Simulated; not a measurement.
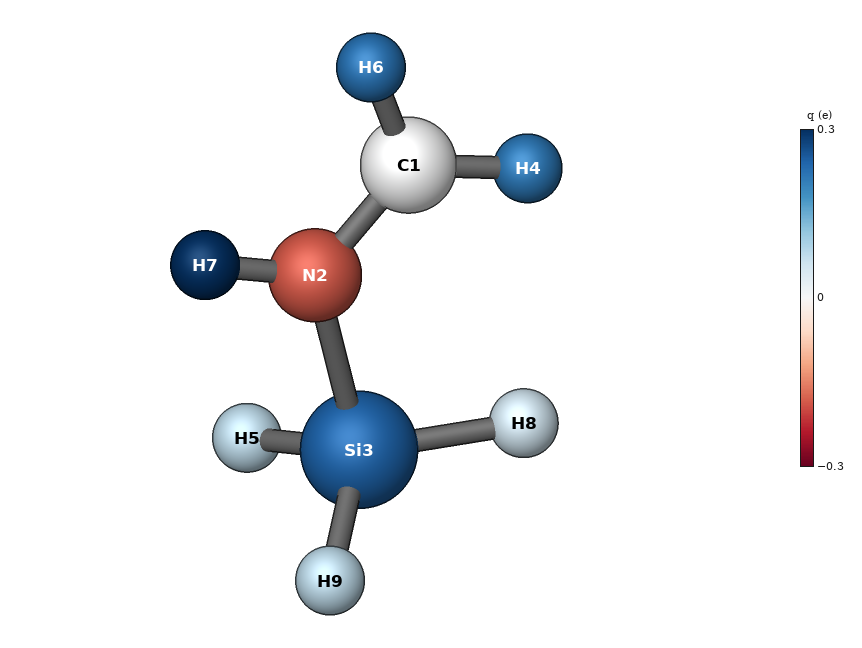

Atoms are coloured by their Mulliken charges. The species has charge +1 and is a spin singlet. The computed structure is the end point of a PBE0-D4/def2-TZVP optimisation. No frequency run is at hand to confirm it as a minimum. Level of theory: RKS PBE0-D4/def2-TZVP.

Question: Which atom carries the highest charge (most positive or least negative)?

Answer: H7 (0.30 e).

Question: And the lowest?

Answer: N2 (−0.18 e).

List the Mulliken charges.

| atom | value (e) |
| --- | --- |
| C1 | 0.00 |
| N2 | −0.18 |
| Si3 | 0.24 |
| H4 | 0.21 |
| H5 | 0.08 |
| H6 | 0.22 |
| H7 | 0.30 |
| H8 | 0.06 |
| H9 | 0.08 |

Mulliken values depend strongly on the basis set and can even reverse the polarity of a bond.

The PBE0-D4/def2-TZVP run behind this (9 atoms in its input) needed 20 s of wall time on 2 threads of Arm Neoverse V1. The host was shared, and the program was a development build.
